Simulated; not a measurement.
# Changing one interface of CoSi2/GaP/CoSi2, part 5 of 7

Aim: how does a layer inserted at one face change the conductance of CoSi2/GaP/CoSi2? Both electrodes are CoSi2 fluorite(111) turned by 180 degrees (type B); the barrier is GaP zinc blende(111) (whole bilayers). In the first transport cell, after relaxation, the nearest pair of electrode and barrier is Si–P at 2.30 Å, along the normal, at the lower face and Si–Ga at 2.51 Å, along the normal, at the upper one. Added layers are forced onto the same net, whatever their own spacing. All share a net of side 3.843 Å, which strains the lower electrode by +1.4 % and the barrier by -1.4 %, against typed lattice constants near PBE's. The first steps treat the bulk electrodes alone.

PBE DFT, plane waves, PAW files (the session's first sound run).

So far, transmission at the energy nearest the Fermi level, one spin: step 4 (transmission over a wide range of energy, inserted clean, atomic planes in the …) 0.0423; step 5 (conductance on a fine mesh, inserted clean, atomic planes in the barrier 6) 0.0458. Also channels at the energy nearest the Fermi level, one spin: step 4 1.27; step 5 1.37.

### 7. Transmission over a wide range of energy, inserted 1 monolayer of Zn at the left face, gap between the electrodes 13.68 Å

This step: PBE DFT, plane waves, PAW files; ballistic transmission by layer matching between semi-infinite leads.

System of this step: CoSi2/1 monolayer of Zn/GaP/CoSi2. The cell holds 59 atoms: 18 Co, 34 Si, 1 Zn, 3 P and 3 Ga. Cell: a = 3.843 Å, b = 3.843 Å, c = 78.045 Å, α = 90.0°, β = 90.0°, γ = 120.0°. Regions: left electrode, 26 atoms (9 Co and 17 Si); barrier, 7 atoms (1 Zn, 3 P and 3 Ga); right electrode, 26 atoms (17 Si and 9 Co). Vacuum lies along c.

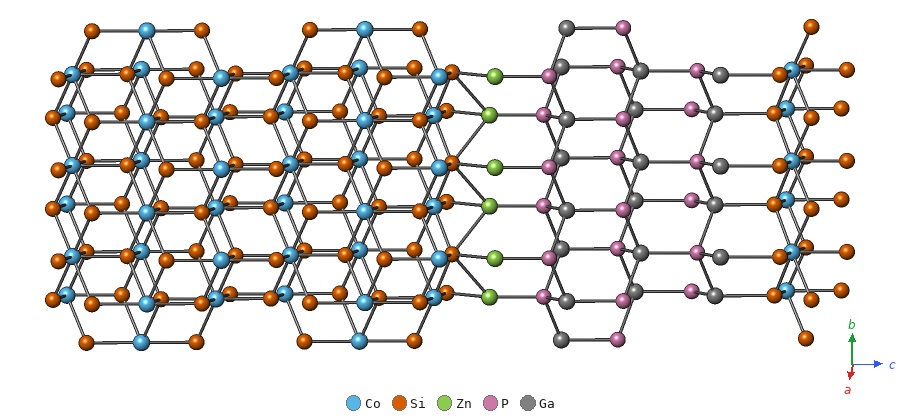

The cell of this step (cobalt blue, silicon orange, zinc green, phosphorus pink, gallium grey). Drawn is a stretch of 33 Å of the 64 Å that the atoms span along c, seen along the normal of the bc plane, with neighbouring cells across it.

A wide window again for the changed junction, to set beside the clean one.

input.yaml reads:

```yaml
crystal:
  lattice:
    - [3.843, 0.0, 0.0]
    - [-1.9215, 3.3281356267, 0.0]
    - [0.0, 0.0, 78.0445740907]
  atoms:
    - { symbol: Co, position: [0.33333333, 0.66666667, 0.0896923339] }
    - { symbol: Si, position: [0.0, 0.0, 0.0992371628] }
    - { symbol: Si, position: [0.33333333, 0.66666667, 0.1194082371] }
    - { symbol: Co, position: [0.0, 0.0, 0.1289530659] }
    - { symbol: Si, position: [0.66666667, 0.33333333, 0.1384978948] }
    - { symbol: Si, position: [0.0, 0.0, 0.1586689691] }
    - { symbol: Co, position: [0.66666667, 0.33333333, 0.168213798] }
    - { symbol: Si, position: [0.33333333, 0.66666667, 0.1777586268] }
    - { symbol: Si, position: [0.66666667, 0.33333333, 0.1979297011] }
    - { symbol: Co, position: [0.33333333, 0.66666667, 0.20747453] }
    - { symbol: Si, position: [0.0, 0.0, 0.2170193588] }
    - { symbol: Si, position: [0.33333333, 0.66666667, 0.2371904332] }
    - { symbol: Co, position: [0.0, 0.0, 0.246735262] }
    - { symbol: Si, position: [0.66666667, 0.33333333, 0.2562800909] }
    - { symbol: Si, position: [0.0, 0.0, 0.2764511652] }
    - { symbol: Co, position: [0.66666667, 0.33333333, 0.285995994] }
    - { symbol: Si, position: [0.33333333, 0.66666667, 0.2955408229] }
    - { symbol: Si, position: [0.66666667, 0.33333333, 0.3157118972] }
    - { symbol: Co, position: [0.33333333, 0.66666667, 0.3252567261] }
    - { symbol: Si, position: [0.0, 0.0, 0.3348015549] }
    - { symbol: Si, position: [0.33333333, 0.66666667, 0.3549726292] }
    - { symbol: Co, position: [0.0, 0.0, 0.3645174581] }
    - { symbol: Si, position: [0.66666667, 0.33333333, 0.3740622869] }
    - { symbol: Si, position: [0.0, 0.0, 0.3942333613] }
    - { symbol: Co, position: [0.66666667, 0.33333333, 0.4037781901] }
    - { symbol: Si, position: [0.33333333, 0.66666667, 0.4125238286] }
    - { symbol: Zn, position: [0.66666667, 0.33333333, 0.4337994353] }
    - { symbol: P, position: [0.66666667, 0.33333333, 0.4631134857] }
    - { symbol: Ga, position: [0.0, 0.0, 0.4735799162] }
    - { symbol: P, position: [0.0, 0.0, 0.5041107295] }
    - { symbol: Ga, position: [0.33333333, 0.66666667, 0.5145330454] }
    - { symbol: P, position: [0.33333333, 0.66666667, 0.545101276] }
    - { symbol: Ga, position: [0.66666667, 0.33333333, 0.5556474471] }
    - { symbol: Si, position: [0.66666667, 0.33333333, 0.5877971763] }
    - { symbol: Co, position: [0.33333333, 0.66666667, 0.5962218099] }
    - { symbol: Si, position: [0.0, 0.0, 0.6057666387] }
    - { symbol: Si, position: [0.33333333, 0.66666667, 0.6259377131] }
    - { symbol: Co, position: [0.0, 0.0, 0.6354825419] }
    - { symbol: Si, position: [0.66666667, 0.33333333, 0.6450273708] }
    - { symbol: Si, position: [0.0, 0.0, 0.6651984451] }
    - { symbol: Co, position: [0.66666667, 0.33333333, 0.6747432739] }
    - { symbol: Si, position: [0.33333333, 0.66666667, 0.6842881028] }
    - { symbol: Si, position: [0.66666667, 0.33333333, 0.7044591771] }
    - { symbol: Co, position: [0.33333333, 0.66666667, 0.714004006] }
    - { symbol: Si, position: [0.0, 0.0, 0.7235488348] }
    - { symbol: Si, position: [0.33333333, 0.66666667, 0.7437199091] }
    - { symbol: Co, position: [0.0, 0.0, 0.753264738] }
    - { symbol: Si, position: [0.66666667, 0.33333333, 0.7628095668] }
    - { symbol: Si, position: [0.0, 0.0, 0.7829806412] }
    - { symbol: Co, position: [0.66666667, 0.33333333, 0.79252547] }
    - { symbol: Si, position: [0.33333333, 0.66666667, 0.8020702989] }
    - { symbol: Si, position: [0.66666667, 0.33333333, 0.8222413732] }
    - { symbol: Co, position: [0.33333333, 0.66666667, 0.831786202] }
    - { symbol: Si, position: [0.0, 0.0, 0.8413310309] }
    - { symbol: Si, position: [0.33333333, 0.66666667, 0.8615021052] }
    - { symbol: Co, position: [0.0, 0.0, 0.8710469341] }
    - { symbol: Si, position: [0.66666667, 0.33333333, 0.8805917629] }
    - { symbol: Si, position: [0.0, 0.0, 0.9007628372] }
    - { symbol: Co, position: [0.66666667, 0.33333333, 0.9103076661] }
kpoints:
  mp_grid: { grid: [8, 8, 1] }
scf:
  occupations: { method: fermi_dirac, width: 0.1 }
  max_iter: 150
hamiltonian:
  xc: pbe
output:
  transmission:
    kmesh: [12, 12]
    e_range: [-4, 2]
    de: 0.1
    leads: [[11, 14], [45, 48]]
  dos: { projected: true, e_range: [-6, 5], de: 0.05 }
  write_potential: true
  write_density: true
  volumetric_format: npy
  elf: true
```

Launch:

```console
$ dft run input.yaml --threads 8 --pin off --max-ram 24576MiB --backend cpu --events-out ev --progress --plain --runs-dir out
```

Numbers of over 12 decimals in the logs are rounded to 6 here.

Output:

```text
[...]
Crystal: 59 atoms, lattice volume = 998.192 Å³
Basis set: ecut = 420 eV, 19425 PW (Γ)
Bands: 313, of which v1, the nominal top of the filled ones, is band 254 counted from 1 (253 counted from 0)
Symmetry: 6 space group operations
[...]
k-points: 10 of 64 (time reversal used)
[...]
SCF iter   1: F=—  HF=-130845.199697 eV  |F-HF|=—  |Δ(HF+E_count)|=         —  Δρ=1.01e-2  dr2=5.61e1  ethr=1.77e-3  ⟨swp⟩=8.3  Hψ=14972  notcnv=0  defer=104
[...]
SCF iter  13: F=-130845.052850 eV  HF=-130845.052850 eV  |F-HF|=8.79e-9  |Δ(HF+E_count)|=   5.70e-9  Δρ=6.79e-7  dr2=1.48e-8  ethr=1.97e-11  ⟨swp⟩=2.4  Hψ=5830  notcnv=0
SCF 1 converged in 13 iterations: F = -130845.052850 eV  dr2 = 1.48e-8
[...]
transmission: 148 of 1444 steps passed
transmission: 300 of 1444 steps passed
[...]
transmission: 1444 of 1444 steps passed
[...]
SCF converged after 13 iterations
Free energy (F): -130845.052850 eV
[...]
Internal energy: -130844.273696 eV  (E = F + TS)
E sigma→0 (E₀):  -130844.663273 eV
Entropy (-TS):   -0.779154 eV (-13.206 meV/atom)
Fermi energy:    8.866485 eV
[...]
--- Band table (eV; the first three rows and the last of 10) ---
  k-point 0: bands = [... 250 lower, 10.2778, 10.2778, 10.5077, 10.6197, 10.6500, 10.6750, 10.7175, 10.7175, ... 55 higher]
  k-point 1: bands = [... 250 lower, 9.9588, 9.9809, 10.0797, 10.1521, 10.1844, 10.2318, 10.2945, 10.3288, ... 55 higher]
  k-point 2: bands = [... 250 lower, 9.2149, 9.2676, 9.2751, 9.2996, 9.6088, 9.6189, 9.6360, 9.6390, ... 55 higher]
  k-point 9: bands = [... 250 lower, 8.3014, 8.3268, 8.3619, 8.3816, 8.3936, 8.3989, 8.4093, 8.4249, ... 55 higher]
--- Transmission ---
  basis      : 109 plane waves across, 76 finite elements along
  points     : 19, standing for a mesh of 12 x 12
[...]
channels       : 1.270833e0 a spin
[...]
slowest decay  : 0.1038 /Å at (0.4167, 0.0833)
[...]
channels       : 1.270833e0 a spin
[...]
slowest decay  : 0.1046 /Å at (0.4167, 0.0833)
  junction   : crystal 0 to crystal 1, 20.79 to 57.26 Å
    transmission   : 1.701496e-2 a spin
[...]
```

Run time: 7.8 min. Hardware: 8 threads of Arm Neoverse N1, shared host; peak memory 11 GiB.

Numbers from this step:

| Property | Result |
| --- | --- |
| free energy | -130845.0528 eV |
| Fermi energy | 8.866 eV |
| transmission at the energy nearest the Fermi level, one spin | 0.01701 |
| channels at the energy nearest the Fermi level, one spin | 1.271 |
| channels of the upper lead | 1.271 |
| step of the lead's Hamiltonian | 3.3 meV |
| potential step in the upper lead | 3.1 meV |

One spin. The transmission, zone mean by energy, zero at the Fermi level:

| energy (eV) | transmission, zone mean |
| --- | --- |
| -4.000 | 0.247 |
| -3.600 | 0.361 |
| -3.500 | 0.355 |
| -3.000 | 0.197 |
| -2.900 | 0.301 |
| -2.500 | 0.319 |
| -2.000 | 0.290 |
| -1.900 | 0.358 |
| -1.600 | 0.377 |
| -1.500 | 0.357 |
| -1.000 | 0.214 |
| -0.500 | 0.0245 |
| 0.000 | 0.0170 |
| 0.500 | 0.0158 |
| 1.000 | 0.0138 |
| 1.500 | 0.0122 |
| 2.000 | 0.0912 |

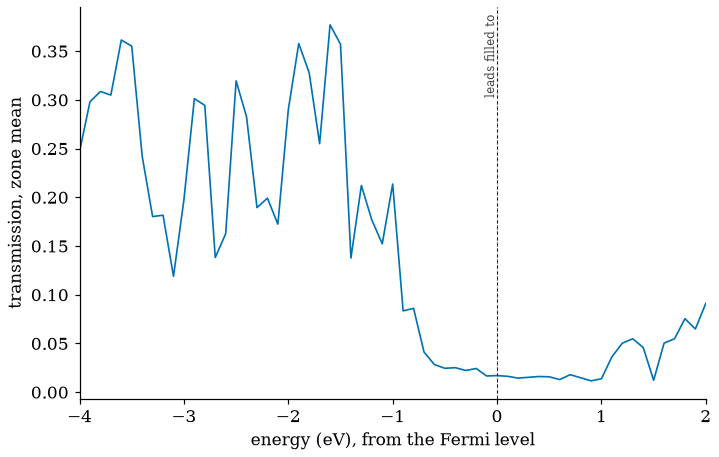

Transmission, zone mean, plotted against energy.

One spin. Table of open channels, zone mean by energy, zero at the Fermi level:

| energy (eV) | lower lead | upper lead |
| --- | --- | --- |
| -4.000 | 2.5 | 2.5 |
| -3.500 | 1.88 | 1.88 |
| -3.000 | 1.52 | 1.52 |
| -2.500 | 1.23 | 1.23 |
| -2.000 | 1.55 | 1.55 |
| -1.500 | 1.74 | 1.74 |
| -1.000 | 1.63 | 1.63 |
| -0.500 | 1.79 | 1.79 |
| 0.000 | 1.27 | 1.27 |
| 0.500 | 0.979 | 0.979 |
| 1.000 | 0.597 | 0.597 |
| 1.500 | 0.611 | 0.611 |
| 2.000 | 1.26 | 1.26 |

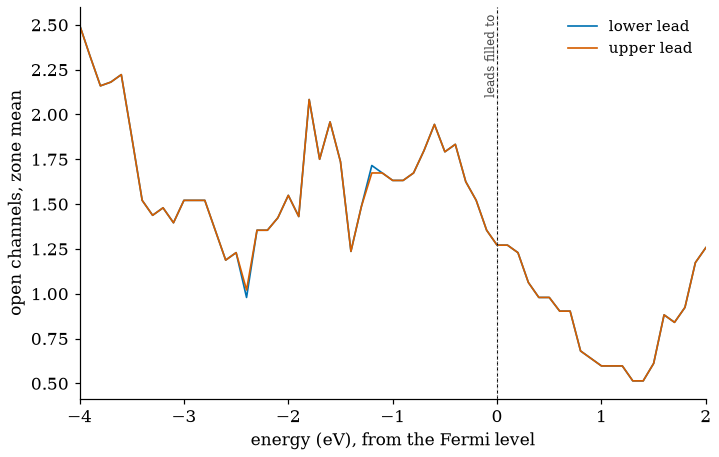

Open channels, zone mean, plotted against energy.

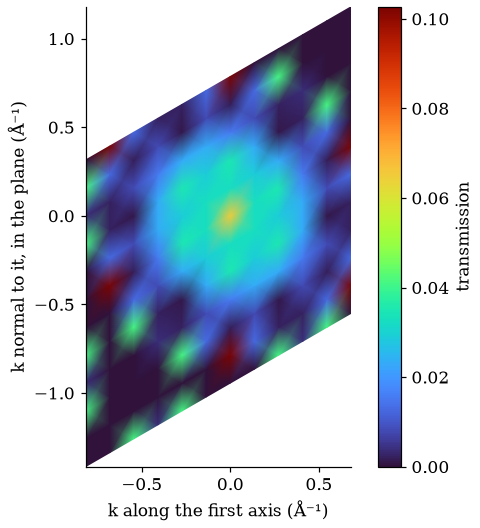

Transmission over k1 and k2. At 0.0000 eV from the Fermi level.

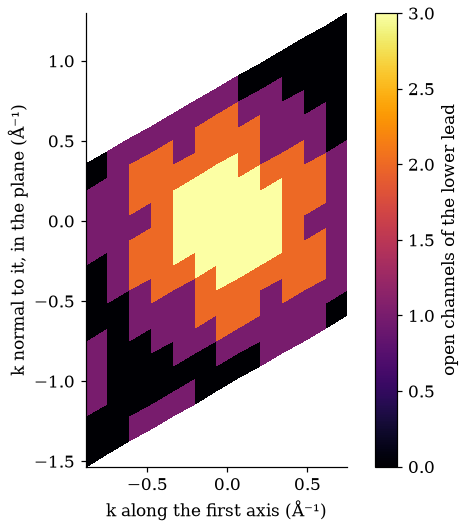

Open channels of the lower lead over k1 and k2. At 0.0000 eV from the Fermi level.

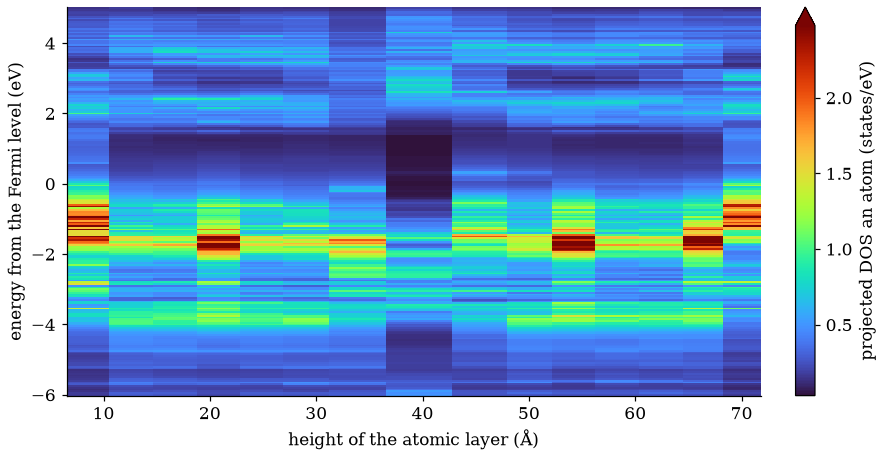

Projected DOS an atom over height of the atomic layer and energy from the Fermi level. Layers: Co Si Si Co Si Si Co Si Si Co Si Si Co Si Si Co Si Si Co Si Si Co Si Si Co Si Zn P Ga P Ga P Ga Si Co Si Si Co Si Si Co Si Si Co Si Si Co Si Si Co Si Si Co Si Si Co Si Si Co; projections on atoms miss part of the total, and the computed bands can run out at the top of the range; a column is the mean of 4 neighbouring layers, the last of those left over.

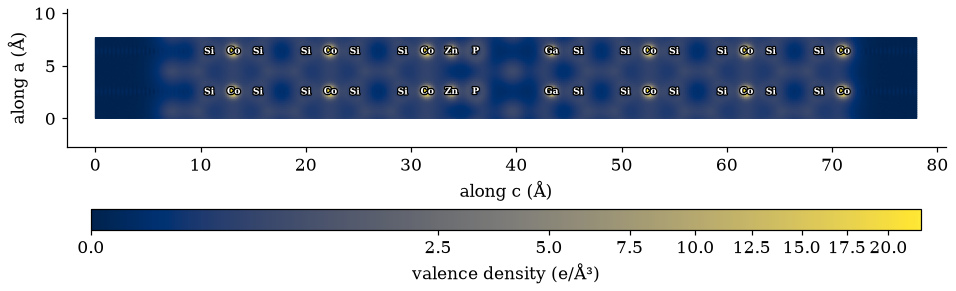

Valence density in the ca plane at fractional y = 0.333, with atoms of Si and Co and Zn and P and Ga within 0.2 Å of it. It is the smooth field of the valence electrons, not physical close to the nuclei. The colour scale is stretched toward low values.

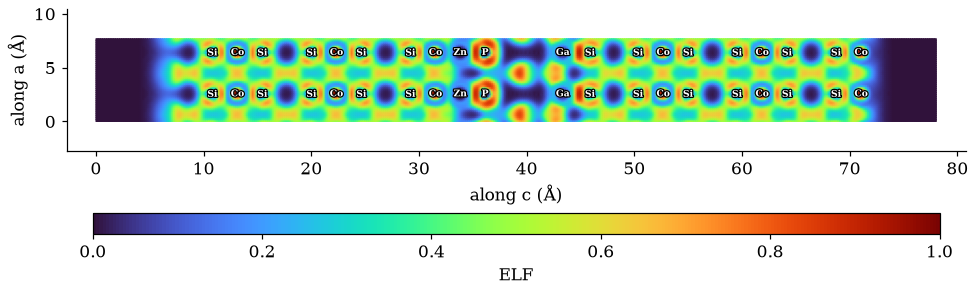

ELF in the ca plane at fractional y = 0.333, with atoms of Si and Co and Zn and P and Ga within 0.2 Å of it. It is the smooth field of the valence electrons, not physical close to the nuclei.

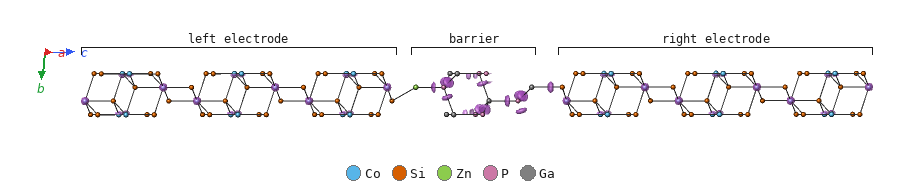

Surface of ELF = 0.85. Zn lies hidden behind other atoms in this view.

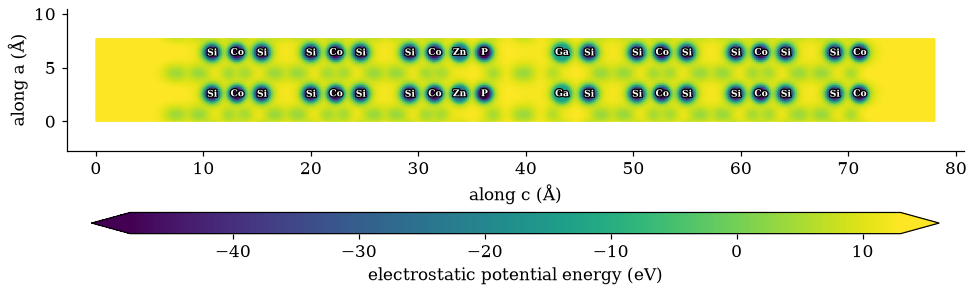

Electrostatic potential energy in the ca plane at fractional y = 0.333, with atoms of Si and Co and Zn and P and Ga within 0.2 Å of it. With pseudopotentials it is smooth inside the atoms' cores, unlike the true potential.

At the Fermi level the transmission is 0.017, as a zone mean for one spin on this coarse mesh. In the worse lead the potential repeats within 3.3 meV, which the program lets pass.

(Continued in part 6 of 7.)

[Logs are printed without paths, hosts, clocks, repeated set-up lines and the standing remarks that a program may print on its own settings, such as how far it seeks lower states.]

[Hosts, paths, dates, database ids (printed as entryN), source tags and the programs' standing remarks are cut or masked in the printed files.]
